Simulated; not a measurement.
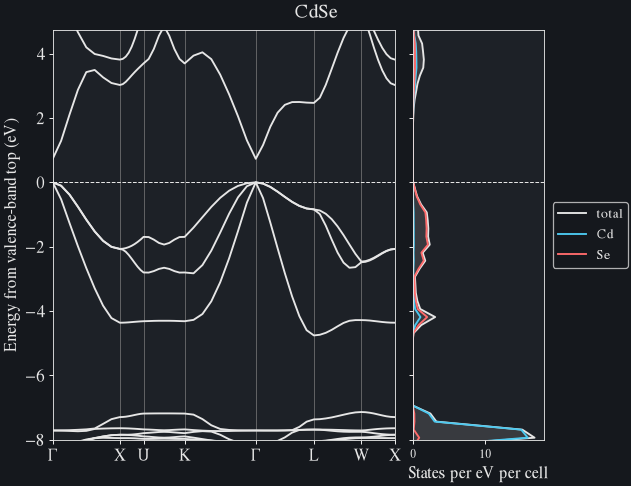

Band structure and density of states. Energies are counted from the top of the valence band. The path runs straight from each named point to the next. The partial curves are projected on Löwdin-orthogonalised atomic shells; they sum to less than the total at higher energies, where shells without a projector contribute.

Question: Which Bravais lattice do the labels of the path belong to?

Answer: A face-centred cubic lattice: the path Γ–X–U–K–Γ–L–W–X runs through the special points of its Brillouin zone.

Calculation on CdSe, space group F-43m, 2 atoms in the cell, a structure borrowed from another compound.

Level of theory: DFT with PBE, PAW plane waves, no spin polarisation, 7×7×7 k mesh, 420 eV cutoff, Fermi-Dirac smearing of 0.1 eV.

Question: Read off the fundamental gap and say whether it is direct.

Answer: A semiconductor. The gap along this path is 0.73 eV and direct: both edges lie at Γ.

Question: How wide is the upper valence band?

Answer: The upper group of valence states starts about 4.7 eV under the valence-band top, with a gap beneath it; it holds about 6 electrons a cell.

Question: Which states form the top of the valence band?

Answer: By projected weight, the top eV of the valence band is Se almost alone.

The structure was built from a prototype or by substitution, so it need not be a known phase. The cell is at 7 GPa in this functional.

Cost: the run behind this (2 atoms in its input) took 16 s of wall time on one thread (processor not recorded). The program was a development build.
